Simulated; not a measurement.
# Single-point calculation, with input and output: GaSb

System: GaSb (8 atoms in the cell).
Method: DFT, PBE, plane waves, PAW.

The structure was made by a generator, so it may or may not be a known phase.

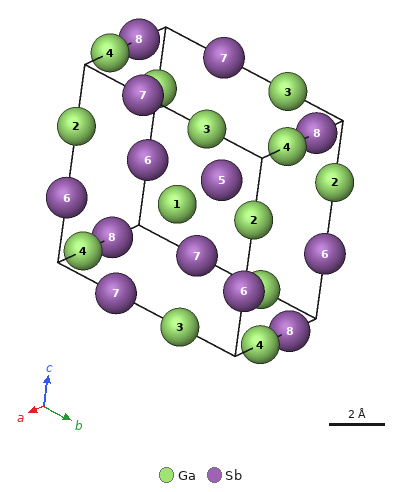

The input geometry (spheres-only view of the cell of the calculation, seen slightly off an axis; atoms are numbered from 1 in the order of the input).

### The input
```yaml
crystal:
  lattice:
    - [-4.2697069897, 4.2697069897, 4.2697069897]
    - [4.2697069897, -4.2697069897, 4.2697069897]
    - [4.2697069897, 4.2697069897, -4.2697069897]
  atoms:
    - { symbol: Ga, position: [0.3117437911, 0.3117437911, 0.3117437911] }
    - { symbol: Ga, position: [0.0, 0.0, 0.6882562089] }
    - { symbol: Ga, position: [0.0, 0.6882562089, 0.0] }
    - { symbol: Ga, position: [0.6882562089, 0.0, 0.0] }
    - { symbol: Sb, position: [0.6717041784, 0.6717041784, 0.6717041784] }
    - { symbol: Sb, position: [0.0, 0.0, 0.3282958216] }
    - { symbol: Sb, position: [0.0, 0.3282958216, 0.0] }
    - { symbol: Sb, position: [0.3282958216, 0.0, 0.0] }
basis:
  ecutwfc: 420
kpoints:
  mp_grid: { grid: [6, 6, 6] }
hamiltonian:
  xc: pbe
scf:
  OCCUPATIONS: { method: gaussian, width: 0.1 }
  max_iter: 50
output:
  forces: true
  eigenvalues: true
  stress: true
```

Hardware: 1 thread of Arm Neoverse V2, 24 GiB of memory available, shared host.

Command:
```bash
dft run input.yaml --threads 1 --pin off --max-ram 2560MiB --backend cpu --events-out ev --progress --plain --runs-dir out
```

### What the program printed
```
Error: YAML parse error: error: line 22 column 3: unknown field `OCCUPATIONS`, expected one of max_iter, algorithm, n_extra_bands, self_checks, convergence, lower_state_search, omitted_lower_state_checks, lower_solution_reach, mixing, occupations, eigensolver, initial_density, exx
  --> <input>:22:3
   |
20 |   xc: pbe
21 | scf:
22 |   OCCUPATIONS: { method: gaussian, width: 0.1 }
   |   ^ unknown field `OCCUPATIONS`, expected one of max_iter, algorithm, n_extra_bands, self_checks, convergence, lower_state_search, omitted_lower_state_checks, lower_solution_reach, mixing, occupations, eigensolver, initial_density, exx
23 |   max_iter: 50
24 | output:
   |
```

### What the run reported

```csv
quantity,value
outcome,refused by the program
space group (tolerance 0.01 Å),I-43m (217)
```

### Diagnosis

This input holds a deliberate fault: a misspelt key (`scf.occupations`). The program refused the input: “YAML parse error: error: line 22 column 3: unknown field `OCCUPATIONS`, expected one of max_iter, algorithm, n_extra_bands, self_checks, convergence, lower_state_search, omitted_lower_state_checks, lower_solution_reach, mixing, occupations, eigensolver, initial_density, exx --> <input>:22:3 | 20 | xc: pbe 21 | scf: 22 …”

Run time: the run behind this (8 atoms in its input) lasted 0.03 s of wall time on one thread of Arm Neoverse V2. The machine was shared, so the time is rough. The program was a development build.
